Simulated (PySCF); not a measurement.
```xyz
17
charge 0, multiplicity 1
Zr   -1.2855   -1.2843    0.0106
Cl   -0.9085   -0.8993    2.3796
Cl   -0.9143   -0.9204   -2.3612
N     1.0820   -0.8900    0.0061
C     1.4425    0.4866   -0.3495
C     0.4907    1.4463    0.3379
N    -0.8890    1.0828    0.0011
H     1.3845   -1.1155    0.9560
H     1.5255   -1.5595   -0.6234
H     2.4846    0.7290   -0.0827
H     1.3445    0.5797   -1.4415
H     0.5955    1.3610    1.4300
H     0.7311    2.4850    0.0566
H    -1.1297    1.3815   -0.9460
H    -1.5531    1.5213    0.6398
Cl   -3.6061   -0.7958    0.0163
Cl   -0.8232   -3.6091    0.0305
```

Describe the molecule in this file.

It has 17 atoms: 2 carbon, 8 hydrogen, 4 chlorine, 2 nitrogen and 1 zirconium (C₂H₈Cl₄N₂Zr). Its SMILES string is `[Cl][Zr]1([Cl])([Cl])([Cl])<-[NH2]CC[NH2]->1`. Coordination, clear cases only: 2 N tetrahedral; 2 C tetrahedral.

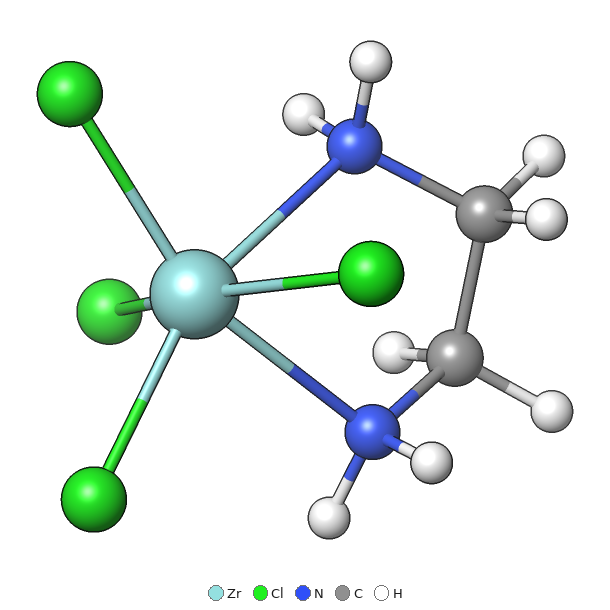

Simulated data, not a measurement (program: PySCF).

A run of the TDDFT PBE0/def2-SVPD calculation behind this (17 atoms in its input) needed 2.2 min of wall time on one thread of Arm Neoverse V2, with a peak memory of 1.5 GiB. The host was shared, so the time is rough.
